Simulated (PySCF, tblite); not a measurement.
# MnN3H6 (quintet): changes of charge, part 2 of 3

tblite 0.8.0 and PySCF 2.14.0. Atoms count from 0.

### Step 8. Harmonic vibrations with GFN2-xTB

Job settings and geometry (Å):

```
{"job": {"kind": "ir", "xc": "GFN2-xTB", "basis": "xTB"}, "charge": -1, "multiplicity": 4}
Mn    -0.326004     0.002834     0.001752
N      1.680247     0.001647    -0.079434
H      2.291704    -0.795233    -0.263219
H      2.298310     0.800886     0.069007
N     -0.803004     1.816828    -0.169572
H     -1.725765     1.984410     0.269842
H     -0.457280     2.745234    -0.407479
N     -0.776927    -1.813852     0.207206
H     -0.401038    -2.741258     0.397644
H     -1.745967    -1.983564    -0.115849
```

The program printed:

```text
mode    cm-1     km/mol
  1      89.7     59.22
  2     118.9      5.81
  3     127.8      1.33
  4     154.9     71.86
  5     156.3     77.44
  6     211.1     34.45
  7     277.0     16.05
  8     281.6     71.69
  9     349.7      1.55
 10     384.1     43.83
 11     402.4    102.32
 12     430.5     19.98
 13     447.4    197.30
 14     518.3     63.52
 15     522.2    266.85
 16    1563.9      0.75
 17    1587.9      2.42
 18    1591.9      0.46
 19    3096.6    280.38
 20    3103.2     79.28
 21    3297.2     46.97
 22    3298.4     47.76
 23    3334.2    144.63
 24    3339.8     20.15
ZPE 171.573  H(298)-E 199.372  G(298)-E 83.928 kJ/mol  S 387.20 J/(mol K)
```

The strongest bands and the atoms that carry them (share of the mass-weighted mode):

```
cm⁻¹  km/mol                                atoms
 155    71.9                     H5 40 %, H9 40 %
 156    77.4           H5 30 %, H9 29 %, Mn0 17 %
 402   102.3  N1 32 %, Mn0 23 %, N7 14 %, N4 12 %
 447   197.3            H6 33 %, H8 24 %, N4 14 %
 522   266.9  Mn0 30 %, N7 23 %, N4 18 %, H8 11 %
3097   280.4                     H5 66 %, H9 28 %
3103    79.3                     H9 66 %, H5 28 %
3334   144.6                     H6 68 %, H8 25 %
```

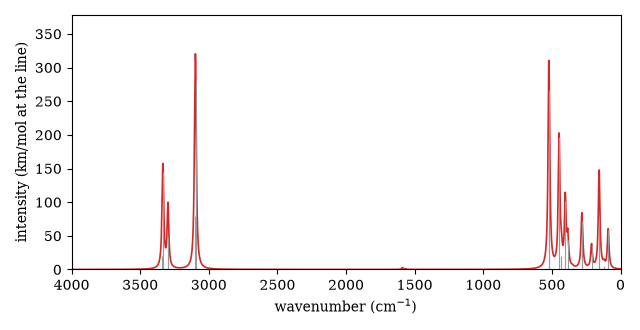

The infrared spectrum from these modes, unscaled. Lines are broadened to a width of 14 cm⁻¹ (Lorentzian).

### Step 9. Geometry optimisation at BP86-D3(BJ)/ma-def2-SVP

This step treats MnN₃H₆− (quartet).

The job, as its differences from that of step 8:

```diff
@@ -1,2 +1,2 @@
-{"job": {"kind": "ir", "xc": "GFN2-xTB", "basis": "xTB"}, "charge": -1, "multiplicity": 4}
+{"job": {"xc": "BP86", "basis": "ma-def2-SVP", "d3": "d3bj", "grid": 1, "kind": "geom"}, "charge": -1, "multiplicity": 4}
 Mn    -0.326004     0.002834     0.001752
```

The program printed:

```text
step   0  E = -1318.82468691  max force = 0.040503
step   1  E = -1318.83357913  max force = 0.016017
step   2  E = -1318.83887582  max force = 0.008175
step   3  E = -1318.84592283  max force = 0.007319
step   4  E = -1318.84888077  max force = 0.002905
step   5  E = -1318.85029299  max force = 0.003057
step   6  E = -1318.85086561  max force = 0.002957
step   7  E = -1318.85132081  max force = 0.003770
step   8  E = -1318.85192227  max force = 0.005188
step   9  E = -1318.85223544  max force = 0.006340
step  10  E = -1318.85286379  max force = 0.004261
step  11  E = -1318.85332119  max force = 0.003593
step  12  E = -1318.84947070  max force = 0.014214
step  13  E = -1318.85336008  max force = 0.005455
step  14  E = -1318.85384353  max force = 0.001758
step  15  E = -1318.85391020  max force = 0.001047
step  16  E = -1318.85394097  max force = 0.000719
step  17  E = -1318.85395310  max force = 0.000729
step  18  E = -1318.85395588  max force = 0.000342
optimisation converged
```

Wall time 5.8 min (1 thread of Arm Neoverse V1, shared host); peak memory 0.45 GiB.

Along the way: (the energy doesn't fall at every step)

```
step  energy from step 0 (eV)  largest force component (eV/Å)
   0                   0.0000                          2.0827
   1                  -0.2420                          0.8236
   2                  -0.3861                          0.4204
   3                  -0.5779                          0.3764
   4                  -0.6583                          0.1494
   5                  -0.6968                          0.1572
   6                  -0.7124                          0.1521
   7                  -0.7247                          0.1939
   8                  -0.7411                          0.2668
   9                  -0.7496                          0.3260
  10                  -0.7667                          0.2191
  11                  -0.7792                          0.1848
  12                  -0.6744                          0.7309
  13                  -0.7802                          0.2805
  14                  -0.7934                          0.0904
  15                  -0.7952                          0.0538
  16                  -0.7960                          0.0370
  17                  -0.7964                          0.0375
  18                  -0.7964                          0.0176
```

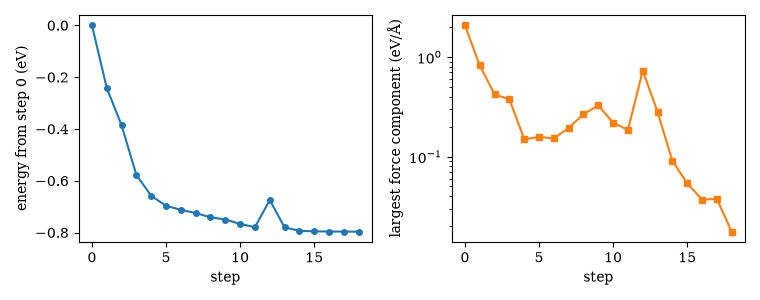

Energy and largest force along the relaxation.

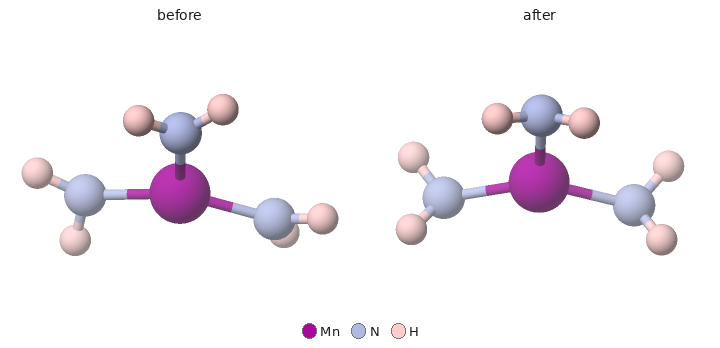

The geometry before (left) and after (right).

Distances of close pairs at the start and the end, largest changes first:

```
  bond  before (Å)  after (Å)  change (Å)
Mn0–N1       2.008      1.890      -0.118
Mn0–N7       1.883      1.911      +0.028
Mn0–N4       1.883      1.910      +0.026
 N7–H8       1.019      1.032      +0.014
 N4–H6       1.019      1.032      +0.013
 N1–H2       1.021      1.033      +0.012
 N1–H3       1.021      1.033      +0.012
 N4–H5       1.036      1.032      -0.004
```

The end geometry stands in the next job.

```
                         at the end point                value
rotational constants (GHz, main isotopes)  6.963, 4.194, 2.705
                                     ⟨S²⟩                4.094
```

### Step 10. Single point (MnN3H6 (quintet)): PBE0-D3(BJ)/ma-def2-SVP

Geometry: BP86-D3(BJ)/ma-def2-SVP, that of another charge or spin state.

Job settings and geometry (Å):

```
{"job": {"kind": "sp", "xc": "PBE0", "basis": "ma-def2-SVP", "d3": "d3bj", "grid": 2}, "charge": 0, "multiplicity": 5}
Mn    -0.351843     0.009390    -0.038096
N      1.510200    -0.013838    -0.359757
H      1.961520    -0.845498     0.055437
H      1.979016     0.811754     0.047785
N     -0.941787     1.824521     0.024696
H     -0.793827     2.404742     0.864892
H     -0.843363     2.441311    -0.796651
N     -0.932058    -1.809984     0.023595
H     -0.780831    -2.374872     0.874272
H     -0.772676    -2.429600    -0.786432
```

The program printed:

```text
coarse grid: 37648 points
cycle   1  E = -1309.1210839754  dE =  7.567e+00  |g| = 2.849e+00  |ddm| = 2.678e+01
cycle   2  E = -1279.0347532408  dE =  3.009e+01  |g| = 6.833e+00  |ddm| = 3.579e+01
cycle   3  E = -1304.1345929532  dE = -2.510e+01  |g| = 4.530e+00  |ddm| = 2.303e+01
cycle   4  E = -1308.0531177569  dE = -3.919e+00  |g| = 4.312e+00  |ddm| = 3.536e+00
cycle   5  E = -1308.1064453326  dE = -5.333e-02  |g| = 4.286e+00  |ddm| = 1.965e+00
cycle   6  E = -1308.1984936767  dE = -9.205e-02  |g| = 4.277e+00  |ddm| = 1.415e+00
cycle   7  E = -1308.4065617592  dE = -2.081e-01  |g| = 4.263e+00  |ddm| = 8.618e-01
cycle   8  E = -1308.3766026082  dE =  2.996e-02  |g| = 4.264e+00  |ddm| = 2.527e-01
cycle   9  E = -1308.4154938436  dE = -3.889e-02  |g| = 4.258e+00  |ddm| = 1.138e-01
cycle  10  E = -1249.2658820634  dE =  5.915e+01  |g| = 8.301e+00  |ddm| = 2.752e+01
cycle  11  E = -1310.8632450901  dE = -6.160e+01  |g| = 2.596e+00  |ddm| = 2.620e+01
...
cycle  50  E = -1318.2179867584  dE = -1.530e-02  |g| = 1.231e-01  |ddm| = 2.453e-01
cycle  51  E = -1318.2263047077  dE = -8.318e-03  |g| = 2.050e-02  |ddm| = 1.695e-01
cycle  52  E = -1318.2268824356  dE = -5.777e-04  |g| = 1.311e-02  |ddm| = 4.434e-02
cycle  53  E = -1318.2271622768  dE = -2.798e-04  |g| = 9.749e-03  |ddm| = 3.158e-02
cycle  54  E = -1318.2273367215  dE = -1.744e-04  |g| = 3.475e-03  |ddm| = 2.545e-02
cycle  55  E = -1318.2274009207  dE = -6.420e-05  |g| = 1.461e-03  |ddm| = 2.470e-02
cycle  56  E = -1318.2274041583  dE = -3.238e-06  |g| = 4.399e-04  |ddm| = 4.842e-03
cycle  57  E = -1318.2274045010  dE = -3.426e-07  |g| = 1.458e-04  |ddm| = 1.475e-03
cycle  58  E = -1318.2274045385  dE = -3.753e-08  |g| = 8.485e-05  |ddm| = 5.061e-04
cycle  59  E = -1318.2274045454  dE = -6.921e-09  |g| = 4.588e-05  |ddm| = 1.683e-04
converged SCF energy = -1318.2274045454
```

It took 1.9 min on 1 thread of Arm Neoverse V1, shared host; peak memory 0.56 GiB.

### Step 11. Single point (MnN₃H₆− (quartet)): PBE0-D3(BJ)/ma-def2-SVP

Geometry: BP86-D3(BJ)/ma-def2-SVP.

The job, as its differences from that of step 10:

```diff
@@ -1,2 +1,2 @@
-{"job": {"kind": "sp", "xc": "PBE0", "basis": "ma-def2-SVP", "d3": "d3bj", "grid": 2}, "charge": 0, "multiplicity": 5}
+{"job": {"kind": "sp", "xc": "PBE0", "basis": "ma-def2-SVP", "d3": "d3bj", "grid": 2}, "charge": -1, "multiplicity": 4}
 Mn    -0.351843     0.009390    -0.038096
```

The program printed:

```text
coarse grid: 37648 points
cycle   1  E = -1309.2639735680  dE =  7.424e+00  |g| = 2.854e+00  |ddm| = 2.681e+01
cycle   2  E = -1277.6750885848  dE =  3.159e+01  |g| = 7.148e+00  |ddm| = 3.589e+01
cycle   3  E = -1303.5544200433  dE = -2.588e+01  |g| = 4.564e+00  |ddm| = 2.250e+01
cycle   4  E = -1307.9535409526  dE = -4.399e+00  |g| = 4.292e+00  |ddm| = 4.598e+00
cycle   5  E = -1308.2254198227  dE = -2.719e-01  |g| = 4.274e+00  |ddm| = 2.009e+00
cycle   6  E = -1308.0931052301  dE =  1.323e-01  |g| = 4.288e+00  |ddm| = 1.481e+00
cycle   7  E = -1308.4546916356  dE = -3.616e-01  |g| = 4.254e+00  |ddm| = 1.103e+00
cycle   8  E = -1308.4680802752  dE = -1.339e-02  |g| = 4.254e+00  |ddm| = 9.192e-02
cycle   9  E = -1308.4756939304  dE = -7.614e-03  |g| = 4.252e+00  |ddm| = 4.181e-02
cycle  10  E = -1237.3096075365  dE =  7.117e+01  |g| = 7.613e+00  |ddm| = 6.905e+01
cycle  11  E = -1317.2389466287  dE = -7.993e+01  |g| = 1.533e+00  |ddm| = 6.894e+01
cycle  12  E = -1317.9051131401  dE = -6.662e-01  |g| = 8.252e-01  |ddm| = 2.478e+00
cycle  13  E = -1318.1658034285  dE = -2.607e-01  |g| = 3.575e-01  |ddm| = 1.587e+00
cycle  14  E = -1318.2286729408  dE = -6.287e-02  |g| = 4.839e-02  |ddm| = 1.024e+00
cycle  15  E = -1318.2310780041  dE = -2.405e-03  |g| = 4.922e-02  |ddm| = 3.517e-01
cycle  16  E = -1318.2323277527  dE = -1.250e-03  |g| = 3.927e-02  |ddm| = 1.692e-01
cycle  17  E = -1318.2337339458  dE = -1.406e-03  |g| = 3.575e-02  |ddm| = 3.110e-01
cycle  18  E = -1318.2349371140  dE = -1.203e-03  |g| = 2.634e-02  |ddm| = 3.129e-01
cycle  19  E = -1318.2358954140  dE = -9.583e-04  |g| = 8.764e-03  |ddm| = 3.663e-01
cycle  20  E = -1318.2360740785  dE = -1.787e-04  |g| = 2.291e-03  |ddm| = 1.594e-01
cycle  21  E = -1318.2360830275  dE = -8.949e-06  |g| = 1.894e-03  |ddm| = 2.027e-02
final grid: 78464 points
cycle  22  E = -1318.2360737478  dE =  2.942e-06  |g| = 4.725e-03  |ddm| = 2.042e-02
cycle  23  E = -1318.2358752545  dE =  1.985e-04  |g| = 2.152e-02  |ddm| = 9.428e-02
cycle  24  E = -1318.2360885123  dE = -2.133e-04  |g| = 1.090e-03  |ddm| = 6.582e-02
cycle  25  E = -1318.2360896764  dE = -1.164e-06  |g| = 1.133e-03  |ddm| = 6.484e-03
cycle  26  E = -1318.2360923617  dE = -2.685e-06  |g| = 8.059e-04  |ddm| = 1.549e-02
cycle  27  E = -1318.2360934103  dE = -1.049e-06  |g| = 2.974e-04  |ddm| = 1.283e-02
cycle  28  E = -1318.2360934479  dE = -3.763e-08  |g| = 1.935e-04  |ddm| = 9.830e-04
cycle  29  E = -1318.2360934745  dE = -2.665e-08  |g| = 7.432e-05  |ddm| = 9.834e-04
cycle  30  E = -1318.2360934794  dE = -4.874e-09  |g| = 4.493e-05  |ddm| = 6.103e-04
converged SCF energy = -1318.2360934794
```

Run time: 2.1 min. Hardware: 1 thread of Arm Neoverse V1, shared host; peak memory 0.58 GiB.

### Step 12. Single point (MnN3H6 (quintet)): PBE0-D3(BJ)/ma-def2-SVP in tetrahydrofuran

Geometry: BP86-D3(BJ)/ma-def2-SVP.

Job settings and geometry (Å):

```
{"job": {"kind": "sp", "xc": "PBE0", "basis": "ma-def2-SVP", "d3": "d3bj", "grid": 2, "solvent": "tetrahydrofuran"}, "charge": 0, "multiplicity": 5}
Mn    -0.202125     0.098902     0.134330
N      1.637037    -0.130918     0.207196
H      2.055158    -1.034567    -0.049920
H      2.228746     0.629789    -0.153645
N     -0.949606     1.806406    -0.029078
H     -1.225405     2.409849     0.758972
H     -1.027233     2.367718    -0.888814
N     -0.803356    -1.670314     0.130165
H     -0.221892    -2.467422     0.422760
H     -1.474814    -2.000821    -0.577014
```

The program printed:

```text
final grid: 78464 points
cycle   1  E = -1318.2393114805  dE = -5.984e-04  |g| = 1.352e-02  |ddm| = 1.608e-01
cycle   2  E = -1318.2392272526  dE =  8.423e-05  |g| = 2.006e-02  |ddm| = 3.129e-02
cycle   3  E = -1318.2394006922  dE = -1.734e-04  |g| = 4.862e-03  |ddm| = 1.794e-02
cycle   4  E = -1318.2394105263  dE = -9.834e-06  |g| = 1.530e-03  |ddm| = 7.204e-03
cycle   5  E = -1318.2394117147  dE = -1.188e-06  |g| = 1.089e-03  |ddm| = 3.253e-03
cycle   6  E = -1318.2394124939  dE = -7.792e-07  |g| = 5.188e-04  |ddm| = 1.844e-03
cycle   7  E = -1318.2394128494  dE = -3.555e-07  |g| = 1.849e-04  |ddm| = 1.236e-03
cycle   8  E = -1318.2394130132  dE = -1.638e-07  |g| = 9.003e-05  |ddm| = 1.362e-03
cycle   9  E = -1318.2394130335  dE = -2.032e-08  |g| = 6.277e-05  |ddm| = 4.523e-04
cycle  10  E = -1318.2394130388  dE = -5.316e-09  |g| = 2.156e-05  |ddm| = 1.916e-04
converged SCF energy = -1318.2394130388
```

Wall time 6.1 s (1 thread of Arm Neoverse V1, shared host); peak memory 0.6 GiB.

### Step 13. Single point (MnN3H6− (quartet)): PBE0-D3(BJ)/ma-def2-SVP in tetrahydrofuran

Geometry: BP86-D3(BJ)/ma-def2-SVP.

Job settings and geometry (Å):

```
{"job": {"kind": "sp", "xc": "PBE0", "basis": "ma-def2-SVP", "d3": "d3bj", "grid": 2, "solvent": "tetrahydrofuran"}, "charge": -1, "multiplicity": 4}
Mn    -0.351843     0.009390    -0.038096
N      1.510200    -0.013838    -0.359757
H      1.961520    -0.845498     0.055437
H      1.979016     0.811754     0.047785
N     -0.941787     1.824521     0.024696
H     -0.793827     2.404742     0.864892
H     -0.843363     2.441311    -0.796651
N     -0.932058    -1.809984     0.023595
H     -0.780831    -2.374872     0.874272
H     -0.772676    -2.429600    -0.786432
```

The program printed:

```text
final grid: 78464 points
cycle   1  E = -1318.3064400189  dE = -2.425e-03  |g| = 1.204e-01  |ddm| = 1.254e+00
cycle   2  E = -1318.2441144088  dE =  6.233e-02  |g| = 3.805e-01  |ddm| = 1.426e+00
cycle   3  E = -1318.3138519197  dE = -6.974e-02  |g| = 3.728e-02  |ddm| = 1.138e+00
cycle   4  E = -1318.3145040444  dE = -6.521e-04  |g| = 1.691e-02  |ddm| = 8.694e-02
cycle   5  E = -1318.3148655242  dE = -3.615e-04  |g| = 1.190e-02  |ddm| = 1.455e-01
cycle   6  E = -1318.3150772094  dE = -2.117e-04  |g| = 5.974e-03  |ddm| = 1.436e-01
cycle   7  E = -1318.3151442302  dE = -6.702e-05  |g| = 2.600e-03  |ddm| = 9.059e-02
cycle   8  E = -1318.3151705798  dE = -2.635e-05  |g| = 9.125e-04  |ddm| = 7.862e-02
cycle   9  E = -1318.3151779519  dE = -7.372e-06  |g| = 6.275e-04  |ddm| = 2.303e-02
cycle  10  E = -1318.3151822318  dE = -4.280e-06  |g| = 6.086e-04  |ddm| = 1.209e-02
cycle  11  E = -1318.3151853352  dE = -3.103e-06  |g| = 5.493e-04  |ddm| = 1.363e-02
cycle  12  E = -1318.3151875482  dE = -2.213e-06  |g| = 2.877e-04  |ddm| = 1.384e-02
cycle  13  E = -1318.3151880241  dE = -4.759e-07  |g| = 9.997e-05  |ddm| = 1.189e-02
cycle  14  E = -1318.3151880575  dE = -3.339e-08  |g| = 7.521e-05  |ddm| = 1.255e-03
cycle  15  E = -1318.3151880700  dE = -1.248e-08  |g| = 3.241e-05  |ddm| = 1.267e-03
cycle  16  E = -1318.3151880732  dE = -3.186e-09  |g| = 1.501e-05  |ddm| = 4.144e-04
converged SCF energy = -1318.3151880732
```

Run time: 8.9 s. Hardware: 1 thread of Arm Neoverse V1, shared host; peak memory 0.6 GiB.

### Step 14. Single point (MnN3H6− (sextet)): PBE0-D3(BJ)/ma-def2-SVP

Geometry: BP86-D3(BJ)/ma-def2-SVP, that of another charge or spin state.

Job settings and geometry (Å):

```
{"job": {"kind": "sp", "xc": "PBE0", "basis": "ma-def2-SVP", "d3": "d3bj", "grid": 2}, "charge": -1, "multiplicity": 6}
Mn    -0.202125     0.098902     0.134330
N      1.637037    -0.130918     0.207196
H      2.055158    -1.034567    -0.049920
H      2.228746     0.629789    -0.153645
N     -0.949606     1.806406    -0.029078
H     -1.225405     2.409849     0.758972
H     -1.027233     2.367718    -0.888814
N     -0.803356    -1.670314     0.130165
H     -0.221892    -2.467422     0.422760
H     -1.474814    -2.000821    -0.577014
```

The program printed:

```text
coarse grid: 37648 points
cycle   1  E = -1309.4781619753  dE =  7.262e+00  |g| = 2.854e+00  |ddm| = 2.765e+01
cycle   2  E = -1281.2283424550  dE =  2.825e+01  |g| = 6.670e+00  |ddm| = 3.777e+01
cycle   3  E = -1304.8520674101  dE = -2.362e+01  |g| = 4.517e+00  |ddm| = 2.672e+01
cycle   4  E = -1308.7250659410  dE = -3.873e+00  |g| = 4.260e+00  |ddm| = 2.775e+00
cycle   5  E = -1307.9700135537  dE =  7.551e-01  |g| = 4.323e+00  |ddm| = 5.448e-01
cycle   6  E = -1307.9589586346  dE =  1.105e-02  |g| = 4.324e+00  |ddm| = 1.821e-02
cycle   7  E = -1307.7893548370  dE =  1.696e-01  |g| = 4.335e+00  |ddm| = 2.941e-01
cycle   8  E = -1307.7363503044  dE =  5.300e-02  |g| = 4.338e+00  |ddm| = 6.426e-02
cycle   9  E = -1307.7224127364  dE =  1.394e-02  |g| = 4.339e+00  |ddm| = 3.393e-02
cycle  10  E = -1253.1201197529  dE =  5.460e+01  |g| = 7.416e+00  |ddm| = 5.547e+01
cycle  11  E = -1316.7091808846  dE = -6.359e+01  |g| = 1.765e+00  |ddm| = 5.619e+01
cycle  12  E = -1317.5112342472  dE = -8.021e-01  |g| = 1.180e+00  |ddm| = 9.928e+00
cycle  13  E = -1318.1656485851  dE = -6.544e-01  |g| = 3.725e-01  |ddm| = 9.496e+00
cycle  14  E = -1318.2384849645  dE = -7.284e-02  |g| = 1.293e-01  |ddm| = 6.468e-01
cycle  15  E = -1318.2468701301  dE = -8.385e-03  |g| = 6.785e-02  |ddm| = 2.253e-01
cycle  16  E = -1318.2496300243  dE = -2.760e-03  |g| = 1.967e-02  |ddm| = 1.384e-01
cycle  17  E = -1318.2499827842  dE = -3.528e-04  |g| = 1.412e-02  |ddm| = 1.172e-01
cycle  18  E = -1318.2501154319  dE = -1.326e-04  |g| = 5.163e-03  |ddm| = 5.041e-02
cycle  19  E = -1318.2501466287  dE = -3.120e-05  |g| = 2.618e-03  |ddm| = 3.832e-02
cycle  20  E = -1318.2501590143  dE = -1.239e-05  |g| = 1.507e-03  |ddm| = 2.573e-02
cycle  21  E = -1318.2501687537  dE = -9.739e-06  |g| = 4.883e-04  |ddm| = 3.528e-02
final grid: 78464 points
cycle  22  E = -1318.2501461157  dE = -1.163e-06  |g| = 5.199e-04  |ddm| = 9.136e-03
cycle  23  E = -1318.2501464005  dE = -2.849e-07  |g| = 1.033e-03  |ddm| = 7.861e-03
cycle  24  E = -1318.2501469281  dE = -5.275e-07  |g| = 1.797e-04  |ddm| = 2.118e-03
cycle  25  E = -1318.2501473410  dE = -4.129e-07  |g| = 7.455e-05  |ddm| = 9.590e-03
cycle  26  E = -1318.2501473707  dE = -2.972e-08  |g| = 3.169e-05  |ddm| = 2.747e-03
cycle  27  E = -1318.2501473720  dE = -1.282e-09  |g| = 5.536e-06  |ddm| = 3.869e-04
converged SCF energy = -1318.2501473720
```

Wall time 76 s (1 thread of Arm Neoverse V1, shared host); peak memory 0.58 GiB.

(Part 2 of 3 ends here.)
